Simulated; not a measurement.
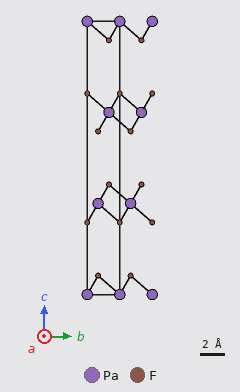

This is the input geometry for a relaxation of a crystal of PaF₂ (built on the CdCl2 type). Style: ball-and-stick. Shown: the conventional cell (3 times the calculation's cell), repeated 1 × 2 × 1 with one cell outlined, along the a axis. Lengths and directions refer to the drawn axes.

Case: volume × 0.980.

All numbers below come from an electronic-structure code, DFT PBE, scalar-relativistic, plane waves, PAW.

The input:
```yaml
crystal:
  lattice:
    - [1.5890800514, 0.9174557954, 7.7093283333]
    - [-1.5890800514, 0.9174557954, 7.7093283333]
    - [0.0, -1.8349115909, 7.7093283333]
  atoms:
    - { symbol: Pa, position: [0.0, 0.0, 0.0], spin: 0.41 }
    - { symbol: F, position: [0.2639999732, 0.2639999732, 0.2639999732] }
    - { symbol: F, position: [0.7360000268, 0.7360000268, 0.7360000268] }
basis:
  ecutwfc: 420
  ecutrho_ratio: 4
kpoints:
  mp_grid: { grid: [12, 12, 12] }
hamiltonian:
  xc: pbe
scf:
  occupations: { method: gaussian, width: 0.05 }
output:
  forces: true
  stress: true
  eigenvalues: true
  populations: true
magnetization:
  spin_polarized: true
relax:
  f_tol: 0.01
  max_steps: 40
  cell: { stress_tol: 0.1, fix: [volume] }
```

Command:
```bash
dft run input.yaml --threads 2 --pin off --max-ram 3072MiB --backend cpu --events-out ev --progress --plain --runs-dir out
```

What does the optimiser find from here?

Answer. Over 2 accepted moves (4 points after the start) the energy falls by 2.5 meV per atom. Largest force component: 0.23 eV/Å at the start, 0.0088 eV/Å at the end. The pressure goes from 1.66 to 0.02 GPa. The line search rejected the trial step at point 1 of the run. The SCF was repeated once at an unchanged geometry on a basis and grid sized afresh for the cell, which shifted the energy by 0.1 meV per atom at most. The largest moves relative to the cell, 0.032 Å, are those of F2 and F3. F2 goes along −c. Pa stays in place. The drawn cell changes at constant volume: a = b 3.178 → 3.200 Å (+0.7 %), c 23.128 → 22.809 Å (−1.4 %). Among the contacts that change: Pa1–Pa1 3.178 → 3.200 Å, Pa1–F2 2.437 → 2.453 Å. The space group stays R-3m (No. 166).

The structure at the end:

```
Pa F
1.0
     1.60015    0.92385    7.60303
    -1.60015    0.92385    7.60303
     0.00000   -1.84769    7.60303
Pa F
1 2
Cartesian
  0.0000 0.0000 0.0000
  0.0000 0.0000 5.9893
  0.0000 0.0000 16.8198
```

After the run, drawn alike:

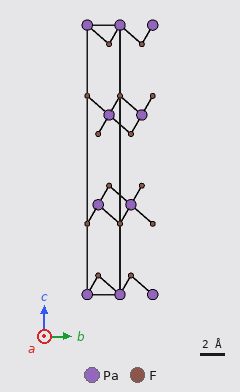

The PBE fixed-volume relaxation behind this (3 atoms in its input) took 98 s of wall time on 2 threads of Intel Xeon Platinum 8124M (Skylake/Cascade Lake), with a peak memory of 0.77 GiB. The host was shared with other jobs. The program was a development build.
